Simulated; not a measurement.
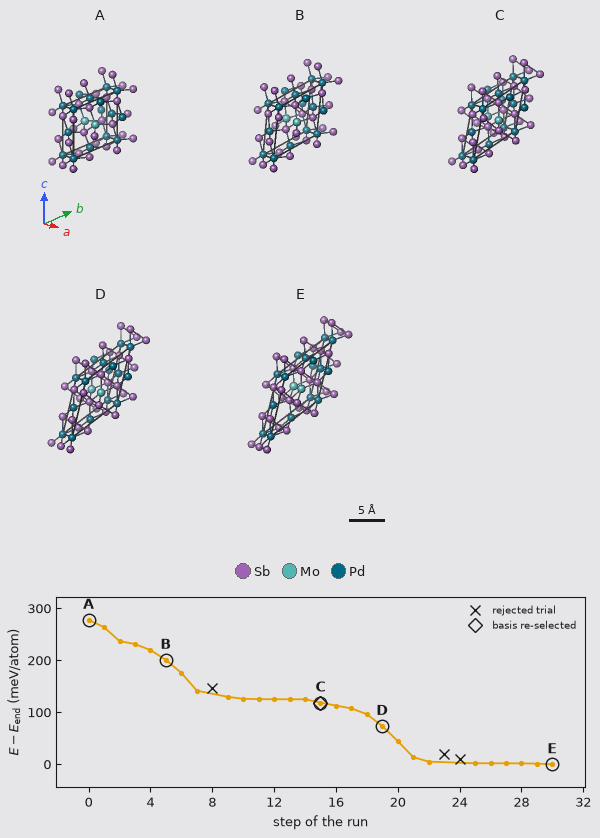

Frames of a relaxation of crystalline Sb4MoPd3 (built on the Ga4BiAs3-38 type type), marked on the history of the run. Style: ball-and-stick. Shown: the cell of the calculation, slightly off an axis.

Level of theory: DFT, PBEsol, plane waves, PAW. Settings: plane-wave cutoff 420 eV; k-point mesh 6 × 4 × 4; occupations fermi dirac; smearing width 0.03 eV; no spin polarisation; cell and atoms relaxed; force threshold 0.01 eV/Å; at most 120 steps.

**Describe the path.**

The run was cut off at its time limit before the relaxation converged, so the last structure is only a point on the way. The largest moves relative to the cell, 0.15 Å, are those of Pd atoms. Largest moves by element: Pd 0.15 Å, Sb 0.14 Å, Mo 0.04 Å. The volume changes by −21.8 %, with a 4.216 → 3.080 Å (−27.0 %), b = c 7.307 → 9.011 Å (+23.3 %), α 70.7° → 41.6°. Near-neighbour distances that change, for instance: Sb–Sb 4.460 → 3.162 Å, Sb–Sb 4.216 → 3.080 Å, Mo–Mo 4.216 → 3.080 Å, Sb–Sb 4.233 → 3.210 Å. Bond angles that change, for instance: Pd–Sb–Pd 109.2° → 67.7°, Pd–Sb–Pd 111.9° → 71.8°, Sb–Pd–Sb 111.9° → 71.8°. The space group stays Amm2 (No. 38). Over 26 accepted moves (30 points after the start) the energy falls by 278 meV per atom. Largest force component: 1.5 eV/Å at the start, 0.16 eV/Å at the end. The pressure goes from −0.77 to 0.70 GPa. The line search rejected the trial steps at points 8, 23, 24 of the run, counted from 0. At 1 point the geometry stayed and the basis and grid were re-selected for the new cell (energy shift of 6.4 meV per atom at most each time). Energy changes below include the shifts from bases selected anew. From step 0 to 5: a Sb atom moves most (0.25 Å), volume −3.3 %, energy −77.1 meV per atom. From step 5 to 15: a Pd atom moves most (0.28 Å), volume −6.9 %, energy −82.1 meV per atom. From step 15 to 19: a Sb atom moves most (0.17 Å), volume −4.0 %, energy −45.0 meV per atom. From step 19 to 30: Sb and Pd atoms move most (0.12 Å), volume −9.5 %, energy −73.8 meV per atom.

| step | E − E(0), meV/atom | largest force component, eV/Å | pressure, GPa | volume, Å³/atom | note |
| --- | --- | --- | --- | --- | --- |
| 0 | 0.00 | 1.5422 | -0.77 | 26.562 |  |
| 1 | -14.10 | 1.8232 | 3.19 | 25.727 |  |
| 2 | -40.88 | 0.3635 | -0.64 | 26.548 |  |
| 3 | -46.55 | 0.0733 | -0.14 | 26.398 |  |
| 4 | -58.16 | 0.2477 | 0.07 | 26.087 |  |
| 5 | -77.07 | 0.5966 | -0.48 | 25.689 |  |
| 6 | -102.07 | 0.7618 | -0.73 | 25.077 |  |
| 7 | -136.23 | 0.3920 | 0.78 | 24.127 |  |
| 8 | -130.55 | 0.8825 | 1.27 | 23.486 | rejected |
| 9 | -148.09 | 0.1923 | -0.03 | 24.086 |  |
| 10 | -151.93 | 0.0745 | 0.40 | 23.878 |  |
| 11 | -152.52 | 0.0425 | 0.09 | 23.944 |  |
| 12 | -152.79 | 0.0194 | -0.12 | 23.946 |  |
| 13 | -152.82 | 0.0041 | 0.07 | 23.897 |  |
| 14 | -152.82 | 0.0009 | -0.01 | 23.916 |  |
| 15 | -159.21 | 0.0017 | 0.51 | 23.916 | same geometry, new basis |
| 16 | -165.00 | 0.0800 | 0.37 | 23.816 |  |
| 17 | -170.36 | 0.0606 | -0.24 | 23.703 |  |
| 18 | -181.60 | 0.1978 | -1.14 | 23.461 |  |
| 19 | -204.25 | 0.2559 | -1.40 | 22.963 |  |
| 21 | -264.12 | 0.3070 | -1.09 | 21.617 |  |
| 22 | -272.84 | 0.3446 | 1.87 | 20.729 |  |
| 23 | -258.63 | 0.5719 | -1.90 | 20.760 | rejected |
| 24 | -267.49 | 0.3602 | -2.28 | 21.734 | rejected |
| 25 | -275.90 | 0.0591 | -0.06 | 21.052 |  |
| 26 | -275.97 | 0.0362 | -0.12 | 21.039 |  |
| 27 | -276.03 | 0.0229 | 0.03 | 21.008 |  |
| 28 | -276.16 | 0.0580 | 0.16 | 20.964 |  |
| 29 | -276.62 | 0.1285 | 0.31 | 20.902 |  |
| 30 | -278.04 | 0.1617 | 0.70 | 20.771 |  |

The PBEsol relaxation behind this (8 atoms in its input) was stopped at its time limit after 5.7 min of wall time on 4 threads of Arm Neoverse V1, with a peak memory of 0.85 GiB. Command: `dft run input.yaml --threads 4 --pin off --max-ram 4608MiB --backend cpu --events-out ev --progress --plain --runs-dir out`. The host was shared with other jobs. The program was a development build.
